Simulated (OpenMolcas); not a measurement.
## Multiconfigurational calculation, with input and output: Nb⁴⁺ complex

Nb⁴⁺ with 6 ligands (F; octahedron, 1.972 Å), embedded in K2NaGaF6 by model potentials and point charges, whose field is part of the energies. Computed at this level: state-averaged SS-CASPT2, IPEA shift 0.25, real shift 0.3 hartree, closed shells 4s 4p of the metal and the valence shells of the ligands correlated, active space 1 electron in the shell 4d, basis ANO-RCC-VTZP on the metal and ANO-RCC-VDZP on the ligands, DKH2 scalar Hamiltonian, spin-orbit coupling by RASSI with atomic mean-field integrals (OpenMolcas).

### The input
```
&GATEWAY
Basis set
Nb.ANO-RCC-VTZP.
Nb1 0.0 0.0 0.0 Angstrom
End of basis
Basis set
F.ANO-RCC-VDZP.
L1 1.972000 0.000000 0.000000 Angstrom
L2 0.000000 1.972000 0.000000 Angstrom
L3 0.000000 0.000000 1.972000 Angstrom
End of basis
Basis set
Na.EMB-AIMP.Barandiaran.6s3p.1s1p.ECP.K2NaGaF6.
PseudoCharge
* 3 symmetry-unique lattice sites within 7.6 angstrom
End of basis
Basis set
K.EMB-AIMP.Barandiaran.0s.0s.ECP.K2NaGaF6.
PseudoCharge
* 16 symmetry-unique lattice sites within 7.6 angstrom
End of basis
Basis set
Na.EMB-AIMP.Barandiaran.0s.0s.ECP.K2NaGaF6.
PseudoCharge
* 4 symmetry-unique lattice sites within 7.6 angstrom
End of basis
Basis set
F.EMB-AIMP.Barandiaran.0s.0s.ECP.K2NaGaF6.
PseudoCharge
* 39 symmetry-unique lattice sites within 7.6 angstrom
End of basis
Basis set
Ga.EMB-AIMP.Barandiaran.0s.0s.ECP.K2NaGaF6.
PseudoCharge
* 6 symmetry-unique lattice sites within 7.6 angstrom
End of basis
Symmetry
XYZ
AngMom=0.0 0.0 0.0
AMFI
RICD
XField
1521 Angstrom 0
* Evjen-weighted lattice charges
&SEWARD
&RASSCF
FileOrb=start.orb
Symmetry=1
Spin=2
nActEl=1 0 0
Inactive=24 24
Ras2=5 0
CIRoot=5 5 1
SDav=5
CIMx=300
Iter=150 100
PrWF=0.3
OrbListing=Nothing
MaxOrb=0
LevShft=1.0
>>> COPY $Project.JobIph JOB001
&RASSI
NrOfJobIphs=1 5
1 2 3 4 5
IphNames
JOB001
EJob
SpinOrbit
DIPRint=1.0
SOCoupling=1000.0
Subsets=2
Property=9
'ANGMOM' 1 'ANGMOM' 2 'ANGMOM' 3 'MLTPL  1' 1 'MLTPL  1' 2 'MLTPL  1' 3
'AMFI' 1 'AMFI' 2 'AMFI' 3
SOProperty=3
'ANGMOM' 1 'ANGMOM' 2 'ANGMOM' 3
>>> COPY JOB001 $Project.JobIph
&CASPT2
Multistate=5 1 2 3 4 5
NoMult
Frozen=11 9
IPEA=0.25
Shift=0.3
MaxIter=60
WThr=0.0 0.3 0.05
PrWF=0.5
NoMix
```

The file start.orb holds starting orbitals from an earlier step. A driver script formed the levels outside the program, from RASSI's spin-orbit matrix and the CASPT2 energies (for multi-state variants, the effective Hamiltonian), averaged over the components of each term or state. The log and the time are those of the CASPT2 step.

Launched with:
```bash
OMP_NUM_THREADS=1 MOLCAS_MEM=2457 MOLCAS_PROJECT=a pymolcas a.inp > a.log  # once for each step of the input, in one work folder
```

### Output (extracts)
```
--- CASPT2 ---
Orbital specifications:
      -----------------------

      Symmetry species                           1   2
                                                ag  au
      Frozen orbitals                           11   9
      Inactive orbitals                         13  15
      Active orbitals                            5   0
      Secondary orbitals                        61  62
      Deleted orbitals                           0   0
      Number of basis functions                 90  86
Type of calculation                        SS-CASPT2
      Fock operator                              state-specific
      IPEA shift                                 0.25
      Real shift                                 0.30
      Imaginary shift                            0.00
      The input orbitals will be transformed to quasi-canonical
Reference energy:       -4415.3975030435
      E2 (Non-variational):      -1.5091387158
      Shift correction:          -0.0966992394
      E2 (Variational):          -1.6058379552
      Total energy:           -4417.0033409987
      Residual norm:              0.0000001415
      Reference weight:           0.75624
      Contributions to the CASPT2 correlation energy
      Active & Virtual Only:         -0.0000000002
      One Inactive Excited:          -0.0654358113
      Two Inactive Excited:          -1.4437029044
Reference energy:       -4415.3975030434
      E2 (Non-variational):      -1.5091350740
      Shift correction:          -0.0966983701
      E2 (Variational):          -1.6058334440
      Total energy:           -4417.0033364875
      Residual norm:              0.0000001415
      Reference weight:           0.75624
      Contributions to the CASPT2 correlation energy
      Active & Virtual Only:         -0.0000000002
      One Inactive Excited:          -0.0654356235
      Two Inactive Excited:          -1.4436994503
::    CASPT2 Root  1     Total energy:  -4417.00334100
::    CASPT2 Root  2     Total energy:  -4417.00333649
::    CASPT2 Root  3     Total energy:  -4417.00307165
::    CASPT2 Root  4     Total energy:  -4416.84620264
::    CASPT2 Root  5     Total energy:  -4416.84620043
```

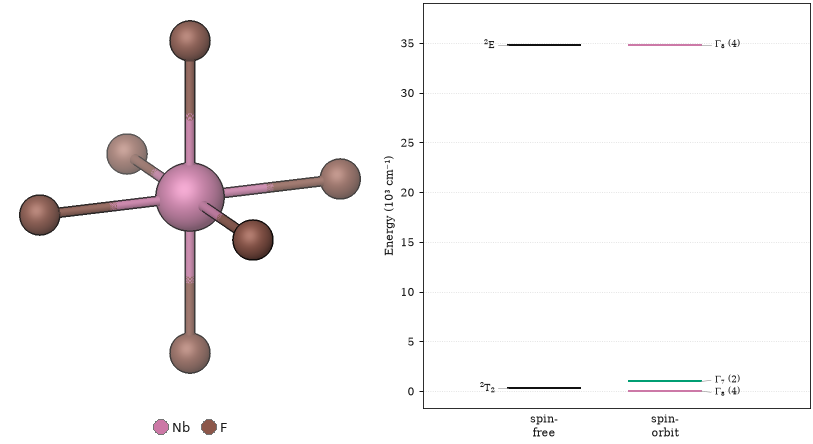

Nb⁴⁺ (4d) as a dopant in K₂NaGaF₆, a cluster with its 6 nearest F⁻ at 1.972 Å (octahedron) embedded in model potentials and point charges; the geometry was set, not optimised, and its levels. Labels give the representation in O, Td, D4 or D3 as the site allows (double group for half-integer spin) where it could be assigned and, in brackets, the degeneracy; spin-free states, where drawn, share the zero of the spin-orbit levels. The ground level is Γ₈, 4-fold degenerate, 100 % from states of spin multiplicity 2. The next level lies at 967 cm⁻¹ (Γ₇). The lowest spin-free state is ²T₂; of the same spin there follows at 34,500 cm⁻¹ (²E) above it. A ligand-field fit to the spin-free states gives |10Dq| = 34,500 cm⁻¹.

### Results in brief

```
                                 quantity                                                                 value
                                  outcome                                                             converged
      energy of the lowest spin-free term                                                   −4417.00325 hartree
    energy of the lowest spin-orbit level                                                   −4417.00477 hartree
                CASPT2 correlation energy                                                       −1.6057 hartree
largest spread among components of a term                                                             59.1 cm⁻¹
                  lowest reference weight                                                                 0.756
                                 hardware  1 thread of Arm Neoverse V1, 24 GiB of memory available, shared host
                                wall time                                                                  25 s
                              peak memory                                                               0.4 GiB
```

### Notes

The components of ²T2, which symmetry makes degenerate, are split by 59 cm⁻¹ in CASPT2. This is an artefact; the levels of such states rest on averages and are uncertain by about as much. Limits: covalent bonds, ligand orbitals missing from the active space; the geometry is set by hand, with no relaxation.
